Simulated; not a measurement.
# States layer by layer in Cu(100)-p(2x2)-Au, bridge site

The density of states of Cu(100)-p(2x2)-Au, bridge site, projected onto the atoms of each layer (PBE, 12 × 12 k-points in the plane). Symbols along the top name the layers, the dashed line is the Fermi level. The brightest or darkest 1 % of values share one colour.

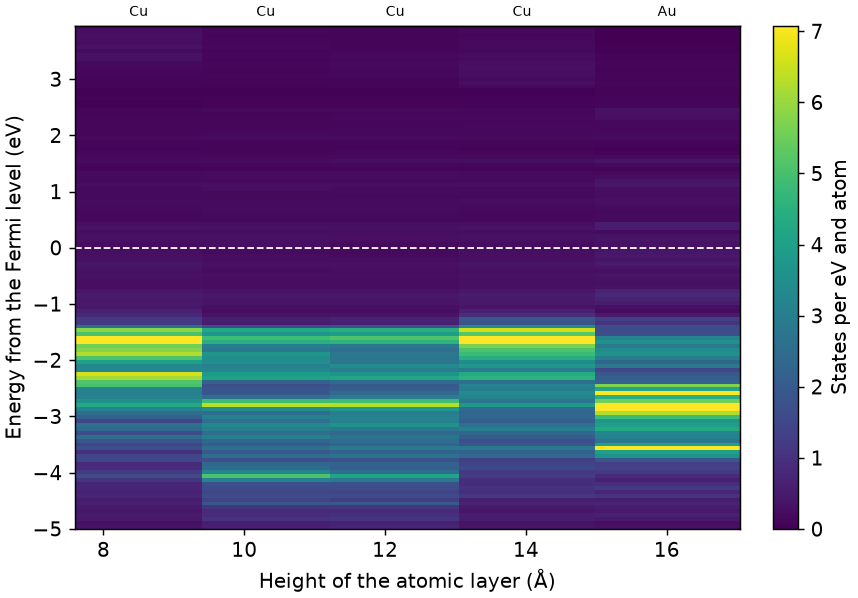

Within 1 eV of the Fermi level the Au layer at 16.0 Å (one atom a cell, where full layers have four) has the most states, 0.38 per eV and atom, and the Cu layers at 10.3 and 12.1 Å the fewest, 0.24. Spin–orbit coupling is left out.

Values given without a source come from calculations.

Measured cost: 3.6 min on 4 threads of Intel Xeon Platinum 8488C (Sapphire Rapids), shared host (SCF and DOS, PBE, Cu16Au, 17 atoms, k-mesh 12×12×1, cutoff 420 eV).
